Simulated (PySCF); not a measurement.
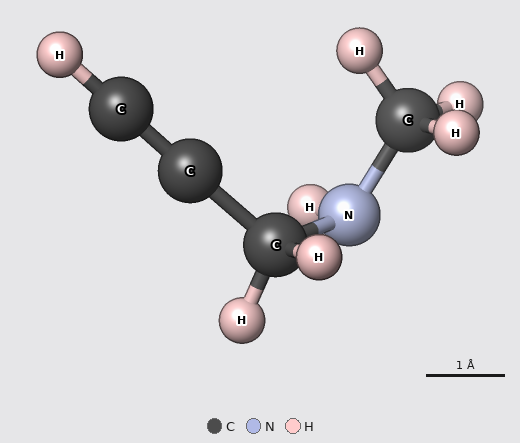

*The input geometry (ball-and-stick view, seen at a tilt).*

# Frequency calculation, with input and output: C4H7N

System: C4H7N, SMILES C#CCNC.
Method: B3LYP/pcSseg-1 displacements along normal modes, gas phase (PySCF 2.14.0).

The input sets isotopic masses.

## Input file
```
{"job": {"xc": "B3LYP", "basis": "pcSseg-1", "grid": 2, "temperatures": [300, 350], "kind": "vib", "mass_numbers": [12, 12, 12, 14, 12, 1, 1, 1, 1, 1, 1, 1]}, "charge": 0, "multiplicity": 1}
C      2.387354     0.078744     0.649749
C      1.405262    -0.425799     0.172029
C      0.172175    -1.024372    -0.371300
N     -1.082245    -0.453834     0.113346
C     -1.285388     0.949913    -0.231377
H      3.262190     0.520971     1.066619
H      0.172343    -2.098152    -0.147311
H      0.187831    -0.941460    -1.466110
H     -1.132524    -0.571176     1.122792
H     -2.243280     1.282852     0.180969
H     -1.344681     1.049433    -1.322086
H     -0.494245     1.630137     0.128572
```

The first line tells a small driver script what to run in PySCF; the rest is the geometry in Å.

Machine: 1 CPU thread, shared host.

Run as:
```bash
OMP_NUM_THREADS=1 python <driver script> task.json out
```

## Log
```
mode    cm-1    km/mol   phi_rrr   E(+)/cm-1  E(-)/cm-1
  1    117.55     0.81      17.5      23.89      22.59
  2    173.49     0.76       1.9      40.68      40.60
  3    255.00     1.28       6.7      51.14      50.95
  4    334.53     8.26      10.6      61.50      60.55
  5    372.51    13.76     -44.3      66.42      69.67
  6    577.38    13.64      12.0     104.41     103.52
  7    689.60    46.37      -4.4     131.69     132.12
  8    714.33    38.14       5.5     135.66     135.71
  9    758.21   114.98    -168.3     135.39     147.90
 10    912.16    32.64    -195.8     157.39     171.43
 11    924.01     1.16     -90.7     163.32     169.90
 12    986.26     5.79     -56.4     175.77     179.88
 13   1143.55    30.53     -96.6     202.54     209.54
 14   1153.14     8.21      28.2     208.88     207.03
 15   1179.00     7.44      59.7     214.54     210.16
 16   1314.30     1.57      34.7     238.00     235.45
 17   1357.15    18.02       2.8     245.07     244.58
 18   1448.78     1.44      33.5     262.17     259.68
 19   1458.29     7.85      59.1     264.71     260.38
 20   1479.20    12.91       4.7     266.42     266.18
 21   1492.05     0.42      27.0     269.81     267.79
 22   1518.01    15.45      19.0     274.01     272.68
 23   2202.87     0.36    -488.9     379.57     414.78
 24   2957.60    60.50    1695.2     597.90     476.30
 25   3017.70    20.69   -1405.0     495.69     596.66
 26   3048.95    36.08   -1262.8     506.60     597.37
 27   3055.64     9.30    -692.3     528.42     578.11
 28   3095.50    23.52   -1149.4     519.82     602.33
 29   3462.44    68.00   -1879.2     560.92     695.84
 30   3493.53     1.16   -2363.1     551.55     720.98
```

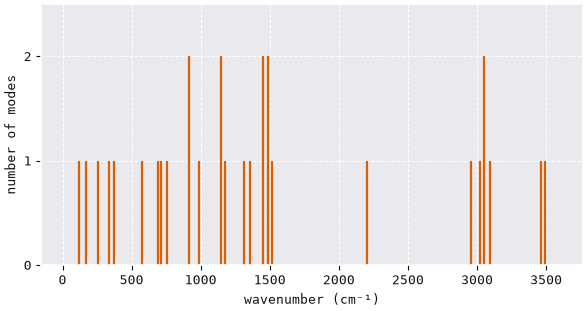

*Harmonic vibrational wavenumbers from the force constants; neighbouring modes closer than 15 cm⁻¹ are counted in one stick.*

30 modes from 118 to 3494 cm⁻¹, none imaginary.

## Results in brief

| quantity | value |
| --- | --- |
| outcome | converged |
| wavenumbers, lowest and highest | 118 and 3494 cm⁻¹ |
| wall time | 10 min |
| peak memory | 0.54 GiB |

Hardware: one thread of AMD EPYC 7B13. The machine was shared with other jobs.
